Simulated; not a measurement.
# Single-point calculation, with input and output: MnI

System: MnI (2 atoms in the cell).
Method: DFT PBE, scalar-relativistic, plane waves, PAW, spin-polarised.

The structure was made by swapping elements on the sites of another compound; it need not be a known phase. It belongs to a series of runs on one base structure; here: CuAu (L1_0) type (P4/mmm, No. 123). Figures and captions count atoms from 1; the log counts them from 0 in places.

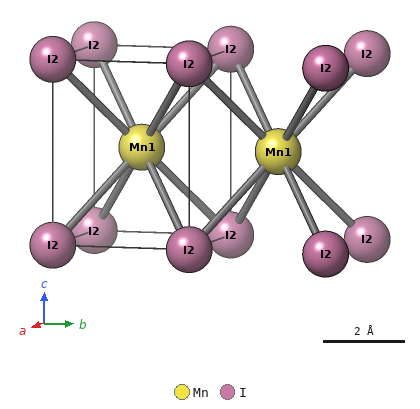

*The structure (ball-and-stick view of the cell of the calculation, repeated 1 × 2 × 1, seen slightly off an axis; atoms are numbered from 1 in the order of the input).*

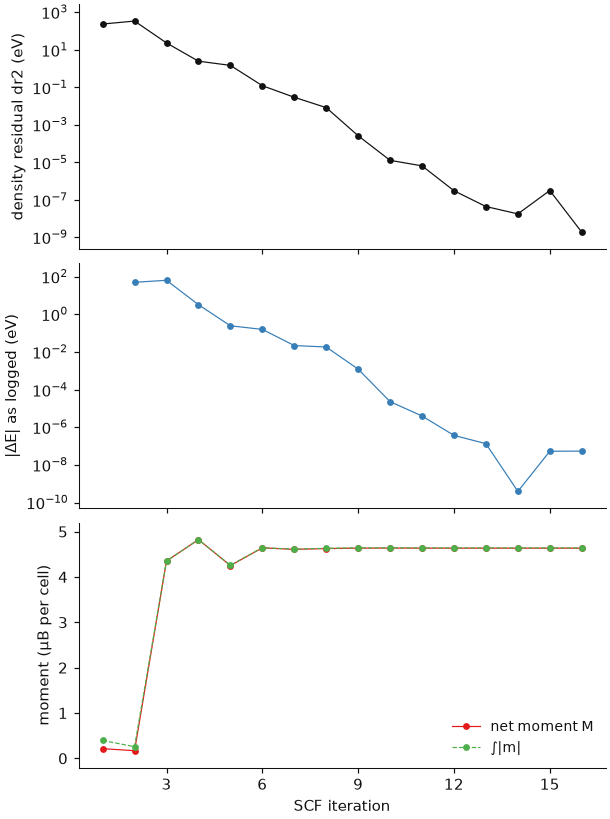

*Convergence of the self-consistent field: density residual dr2, size of the energy change and magnetic moment against the SCF iteration.*

The residual comes down, with one marked jump up, by a factor of about 20, at step 15. The net moment goes from 0.2 to 4.6 μB per cell.

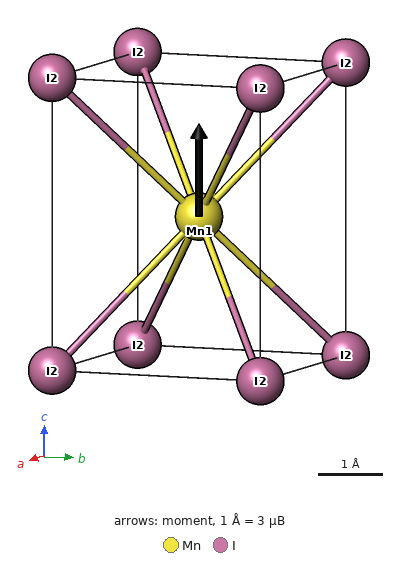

*Magnetic moments of the sites as black arrows (ball-and-stick view of the cell of the calculation, seen slightly off an axis; atoms are numbered from 1 in the order of the input); small moments hardly show. The run is collinear, so the axis drawn is arbitrary.*

Site moments: Mn1 (4.46 μB); I2 (0.07 μB). They are counted near the atoms and needn't add up to the moment of the cell.

The input that produced these results follows, with the program's output.

### Input file
```yaml
crystal:
  lattice:
    - [3.5393773166, 0.0, 0.0]
    - [0.0, 3.5393773166, 0.0]
    - [0.0, 0.0, 4.6391124113]
  atoms:
    - { symbol: Mn, position: [0.5, 0.5, 0.5], spin: 4.0 }
    - { symbol: I, position: [0.0, 0.0, 0.0] }
basis:
  ecutwfc: 420
kpoints:
  mp_grid: { grid: [6, 6, 4] }
hamiltonian:
  xc: pbe
scf:
  occupations: { method: gaussian, width: 0.1 }
  lower_state_search: "off"
output:
  forces: true
  stress: true
  eigenvalues: true
  populations: true
magnetization:
  spin_polarized: true
```

Command:
```bash
dft run input.yaml --threads 1 --pin off --max-ram 2560MiB --backend cpu --events-out ev --progress --plain --runs-dir out
```

### Log
```
Engine: dft, x86_64-unknown-linux-gnu
Pseudopotentials: kind: paw
Pseudopotential: Mn, paw, valence charge 15, recommended cutoff 420 eV (normal), Mn.paw
Pseudopotential: I, paw, valence charge 17, recommended cutoff 420 eV (normal), I.paw
Functional definition: PBE
  parameter kappa = 0.804
  parameter beta = 0.06672455060314922
  exchange = pbe_x(kappa = kappa, mu = beta*pi^2/3)
  correlation = pbe_c(beta = beta)
Crystal: 2 atoms, lattice volume = 58.115 Å³
Basis set: ecut = 420 eV, 1155 PW (Γ), exchange–correlation on 48×48×64 points (8 copies of the dense FFT grid, shifted against one another)
Bands: 22, of which v1, the nominal top of the filled ones, is band 16 counted from 1 (15 counted from 0)
Symmetry: 16 space group operations
Space group: P4/mmm (ITA 123), of the structure as read, at distance tolerance 3.9e-5 Å
Magnetic group: BNS 123.339 (UNI 999), of the structure as read, at distance tolerance 3.9e-5 Å
k-points: 30 of 144
Non-local potential: Mn, projectors of the file, l = 0: 3, l = 1: 2, l = 2: 3, l = 3: 1
Non-local potential: I, projectors of the file, l = 0: 2, l = 1: 2, l = 2: 2, l = 3: 2
PAW form: soft (Blöchl's): semilocal exchange-correlation on the pseudo side does not see the compensation charge
PAW one-centre angular grid: Mn, 590 points (default); XC on 64 Gauss nodes
PAW one-centre angular grid: I, 590 points (default); XC on 64 Gauss nodes
Initial density: superposition of atomic densities (chi_scale 0.1, normalization cell, long waves kept (reshape's long-wave potential 0.01 eV rms))
Starting moments: Σ|m| = 4 μB on 1 of 2 sites
Initial wavefunctions: pseudopotential atomic-orbital guess
Functional: x = pbe(κ = 0.804, μ = 0.2195149727645171), c = pbe(β = 0.06672455060314922)
SCF iter   1: F=—  HF=-11427.476584 eV  |F-HF|=—  |Δ(HF+E_count)|=         —  Δρ=4.30e-1 (↑1.19e-1 ↓4.30e-1)  dr2=2.32e2  dr2_m=1.44e1  M=0.215 μB ∫|m|=0.395 μB  β_m=0.30  ethr=3.10e-3  ⟨swp⟩=5.3  Hψ=5634  notcnv=0
preconditioner: auto → none  [insulator: Δε(μ)=0.113 eV  Ē_g=8.764 eV  σ=0.100 eV  W_gap=0.53  n_scr=14 (ndim 8)  ℏωp=18.2 eV  f_vac=0.000  D(μ)=1.29/eV (n_scr^D=6)  ε∞_Penn≈5.3]
SCF iter   2: F=—  HF=-11477.806240 eV  |F-HF|=—  |Δ(HF+E_count)|=    5.03e1  Δρ=5.11e-1 (↑5.11e-1 ↓1.58e-1)  dr2=3.34e2  dr2_m=1.78e1  M=0.170 μB ∫|m|=0.259 μB  β_m=0.30  ethr=3.10e-3  ⟨swp⟩=7.0  Hψ=4557  notcnv=0  defer=85
SCF iter   3: F=—  HF=-11413.745940 eV  |F-HF|=—  |Δ(HF+E_count)|=    6.41e1  Δρ=1.12e-1 (↑1.12e-1 ↓7.68e-2)  dr2=2.28e1  dr2_m=2.07e-1  M=4.353 μB ∫|m|=4.353 μB  β_m=0.30  ethr=3.10e-3  ⟨swp⟩=4.4  Hψ=4158  notcnv=0  defer=74
SCF iter   4: F=—  HF=-11410.498828 eV  |F-HF|=—  |Δ(HF+E_count)|=    3.25e0  Δρ=5.56e-2 (↑1.29e-2 ↓5.56e-2)  dr2=2.43e0  dr2_m=4.96e-1  M=4.825 μB ∫|m|=4.825 μB  β_m=0.30  ethr=3.10e-3  ⟨swp⟩=3.8  Hψ=3354  notcnv=0  defer=60
Mixer restart at iter 4: flushing history
spin-set hold released at iteration 4 (the charge has settled, or the pull on large starting moments outlasts its swing): the magnetisation degrees of freedom join the quasi-Newton model from the next iteration; the mixer history was flushed
SCF iter   5: F=—  HF=-11410.253773 eV  |F-HF|=—  |Δ(HF+E_count)|=   2.45e-1  Δρ=3.74e-2 (↑3.74e-2 ↓2.08e-2)  dr2=1.45e0  dr2_m=9.68e-2  M=4.252 μB ∫|m|=4.259 μB  β_m=0.26  ethr=3.10e-3  ⟨swp⟩=3.0  Hψ=3188  notcnv=0  defer=69
SCF iter   6: F=—  HF=-11410.095747 eV  |F-HF|=—  |Δ(HF+E_count)|=   1.58e-1  Δρ=2.32e-2 (↑1.65e-2 ↓2.32e-2)  dr2=1.20e-1  dr2_m=1.97e-1  M=4.643 μB ∫|m|=4.646 μB  β_m=0.20  ethr=3.10e-3  ⟨swp⟩=2.4  Hψ=2169  notcnv=0  defer=55
SCF iter   7: F=—  HF=-11410.117639 eV  |F-HF|=—  |Δ(HF+E_count)|=   2.19e-2  Δρ=1.30e-2 (↑1.30e-2 ↓1.01e-2)  dr2=2.89e-2  dr2_m=6.32e-2  M=4.610 μB ∫|m|=4.614 μB  β_m=0.37  ethr=3.76e-4  ⟨swp⟩=2.2  Hψ=2077  notcnv=0  defer=51
SCF iter   8: F=—  HF=-11410.135926 eV  |F-HF|=—  |Δ(HF+E_count)|=   1.83e-2  Δρ=3.54e-3 (↑8.11e-4 ↓3.54e-3)  dr2=8.14e-3  dr2_m=2.01e-3  M=4.627 μB ∫|m|=4.633 μB  β_m=0.40  ethr=9.03e-5  ⟨swp⟩=2.1  Hψ=2330  notcnv=0  defer=55
SCF iter   9: F=—  HF=-11410.134710 eV  |F-HF|=—  |Δ(HF+E_count)|=   1.22e-3  Δρ=6.11e-4 (↑2.75e-4 ↓6.11e-4)  dr2=2.57e-4  dr2_m=6.29e-5  M=4.637 μB ∫|m|=4.643 μB  β_m=0.63  ethr=2.54e-5  ⟨swp⟩=1.7  Hψ=1684  notcnv=0  defer=55
SCF iter  10: F=—  HF=-11410.134733 eV  |F-HF|=—  |Δ(HF+E_count)|=   2.29e-5  Δρ=1.03e-4 (↑7.36e-5 ↓1.03e-4)  dr2=1.26e-5  dr2_m=1.96e-6  M=4.638 μB ∫|m|=4.644 μB  β_m=0.76  ethr=8.03e-7  ⟨swp⟩=2.0  Hψ=1656  notcnv=0  defer=55
SCF iter  11: F=—  HF=-11410.134729 eV  |F-HF|=—  |Δ(HF+E_count)|=   3.96e-6  Δρ=9.22e-5 (↑2.09e-5 ↓9.22e-5)  dr2=6.40e-6  dr2_m=1.04e-6  M=4.637 μB ∫|m|=4.643 μB  β_m=0.82  ethr=3.93e-8  ⟨swp⟩=2.0  Hψ=1591  notcnv=0  defer=55
SCF iter  12: F=—  HF=-11410.134729 eV  |F-HF|=—  |Δ(HF+E_count)|=   3.68e-7  Δρ=2.87e-5 (↑1.18e-5 ↓2.87e-5)  dr2=3.02e-7  dr2_m=2.05e-7  M=4.636 μB ∫|m|=4.642 μB  β_m=0.91  ethr=2.00e-8  ⟨swp⟩=1.9  Hψ=1512  notcnv=0  defer=55
iter 13 met the thresholds in force, and the SCF goes on: an eigenvalue changes by 1.17 meV, over its tolerance of 0.50 meV (output.eigenvalues, Limitations)
SCF iter  13: F=-11410.134730 eV  HF=-11410.134730 eV  |F-HF|=2.97e-8  |Δ(HF+E_count)|=   1.34e-7  Δρ=7.80e-6 (↑2.97e-6 ↓7.80e-6)  dr2=4.35e-8  dr2_m=7.12e-9  M=4.636 μB ∫|m|=4.642 μB  β_m=0.85  ethr=3.13e-10  ⟨swp⟩=9.0  Hψ=6867  notcnv=0
iter 14 met the thresholds in force, and the SCF goes on: an eigenvalue changes by 0.77 meV, over its tolerance of 0.50 meV (output.eigenvalues, Limitations)
SCF iter  14: F=-11410.134730 eV  HF=-11410.134730 eV  |F-HF|=1.40e-8  |Δ(HF+E_count)|=  3.89e-10  Δρ=4.38e-6 (↑1.80e-6 ↓4.38e-6)  dr2=1.76e-8  dr2_m=1.93e-9  M=4.636 μB ∫|m|=4.642 μB  β_m=1.00  ethr=1.36e-10  ⟨swp⟩=2.4  Hψ=3826  notcnv=0
Mixer restart at iter 14: flushing history
SCF iter  15: F=-11410.134729 eV  HF=-11410.134730 eV  |F-HF|=2.95e-7  |Δ(HF+E_count)|=   5.28e-8  Δρ=1.40e-5 (↑9.39e-6 ↓1.40e-5)  dr2=3.09e-7  dr2_m=5.77e-9  M=4.636 μB ∫|m|=4.642 μB  β_m=1.00  ethr=5.50e-11  ⟨swp⟩=2.3  Hψ=2271  notcnv=0  κ⁻¹=1.0e0(r=1)
SCF iter  16: F=-11410.134730 eV  HF=-11410.134730 eV  |F-HF|=1.51e-9  |Δ(HF+E_count)|=   5.38e-8  Δρ=1.43e-6 (↑6.32e-7 ↓1.43e-6)  dr2=1.87e-9  dr2_m=2.07e-10  M=4.636 μB ∫|m|=4.642 μB  ethr=5.50e-11  ⟨swp⟩=2.0  Hψ=4060  notcnv=0
SCF 1 converged in 16 iterations: F = -11410.134730 eV  dr2 = 1.87e-9
  greatest PAW one-centre occupation: 1.004 electrons in one spin orbital (limit 2), on the Mn atom at site 0 (counted from 0), in its partial waves of l = 1
SCF converged after 16 iterations
an eigenvalue changed by more than its tolerance at an iteration that met the thresholds in force, so the SCF went on 2 times, its first undamped step at iteration 14: the last check found none over its tolerance
Magnetization: 4.6357 μB (18.3179 up, 13.6821 down)
Absolute magnetization: 4.6417 μB (∫|ρ↑−ρ↓|, with the PAW one-centre terms)
Spin contamination: 0.0694 ħ² per cell (⟨S²⟩ above its minimum at these occupations)
Per-site moments (μB) at R_I (Å): [(4.461402571728731, 1.4075825502344548), (0.06890766246752286, 1.4075825502344548)]
Free energy (F): -11410.134730 eV
Harris-Foulkes:  -11410.134730 eV  (|F-HF|=1.51e-9)
Internal energy: -11410.126901 eV  (E = F + TS)
E sigma→0 (E₀):  -11410.130815 eV
Entropy (-TS):   -0.007828 eV (-3.914 meV/atom)
Fermi energy:    9.065888 eV
--- Per-component energies (eV) ---
  E_band       = -680.943882
  E_kinetic    = 487.141782
  E_local      = -4122.910715  (includes V_loc(G=0)·N_el)
  E_nonlocal   = 163.633457
  E_hartree    = 1893.548846
  E_xc         = -236.925007
  E_vxc        = -267.566314  (∫ρ·V_xc dr)
  E_paw        = -6124.566468  (= ΣΔE_a)
  E_vpaw       = -728.337871  (= ΣTr[D̂ρ^β])
  E_aug_tail   = -0.000022  (compensation charges beyond the density's cutoff)
  E_ewald      = -3470.048773
  E_smearing   = -0.007828  (= −TS)
  E_closure    = -0.000000  (closes the sum)
  Σ components = -11410.134730   (vs F -11410.134730, Δ=0.00e0)
--- Forces (eV/Å), atoms counted from 1 ---
  atom   1  Mn     0.00000000     0.00000000     0.00000000
  atom   2  I     -0.00000000     0.00000000     0.00000000
  max |Σ_I F_I| component: 3.74e-29 eV/Å
--- Stress (GPa, compression-positive) ---
        1.742799       0.000000       0.000000
        0.000000       1.742799       0.000000
        0.000000       0.000000      -8.765051
  P = ⅓ Tr σ = -1.7598 GPa (-17.598 kbar)
--- Band table (eV; the first three rows and the last of 60) ---
  k-point 0 ↑: bands = ["-72.8543", "-41.7488", "-41.5522", "-41.5522", "-36.6916", "-36.6601", "-36.6601", "-36.5892", "-36.5794", "-5.1208", "4.9054", "5.4542", "5.7707", "6.0112", "6.0112", "6.2354", "6.8911", "7.6472", "7.6472", "13.8058", "14.5011", "16.0460"]
  k-point 1 ↑: bands = ["-72.8543", "-41.7489", "-41.5522", "-41.5522", "-36.6915", "-36.6601", "-36.6601", "-36.5892", "-36.5794", "-5.0371", "3.3642", "5.7832", "5.8004", "5.8695", "5.8695", "6.2362", "7.9499", "7.9499", "8.8778", "13.4716", "14.5719", "15.7911"]
  k-point 2 ↑: bands = ["-72.8543", "-41.7489", "-41.5522", "-41.5522", "-36.6915", "-36.6601", "-36.6601", "-36.5892", "-36.5794", "-4.9482", "2.5860", "5.7562", "5.7562", "5.7958", "5.8787", "6.2370", "8.2429", "8.2429", "11.3341", "11.8752", "14.6551", "15.3735"]
  k-point 29 ↓: bands = ["-68.3058", "-37.2039", "-37.1300", "-37.1300", "-36.6758", "-36.6486", "-36.6486", "-36.5672", "-36.5614", "-3.3845", "4.4278", "4.4278", "5.4360", "10.0621", "10.3693", "10.4210", "10.4210", "10.5596", "10.5596", "10.6285", "10.9154", "12.6878"]
--- Löwdin populations: 2 sites ---
  site symbol       q [e]    m [muB]
     0     Mn     14.3932     4.5514
     1      I     17.4072     0.0772
  spilling = 0.006238 (of n_electrons = 32.000000)
```

### File populations.tsv
```
# site	symbol	l	j	q_up	q_dn
# orbitals = lowdin
# n_electrons = 32.000000
# spilling = 0.006238
0	Mn	0_3S	-	0.999971	0.999961
0	Mn	0_4S	-	0.500958	0.366217
0	Mn	1_3P	-	2.999913	2.999504
0	Mn	2_3D	-	4.971439	0.555225
1	I	0_5S	-	0.994914	0.986579
1	I	1_5P	-	2.747366	2.678560
1	I	2_4D	-	4.999929	4.999858
```

### Key numbers

| quantity | value |
| --- | --- |
| outcome | converged |
| space group (tolerance 0.01 Å) | P4/mmm (123) |
| electrons treated | 32 |
| free energy | −11410.1347 eV |
| Fermi energy | 9.066 eV |
| gap on the k-point mesh | none (metallic) |
| net moment of the cell | 4.64 μB |
| integrated absolute moment | 4.64 μB |
| pressure | −1.76 GPa |
| largest force (length of the vector) | under 0.001 eV/Å |
| hardware | 1 thread of Intel Xeon @ 2.50GHz (Skylake/Cascade Lake), 192 GiB of memory available, shared host |
| wall time | 18 s |
| peak memory | 0.42 GiB |
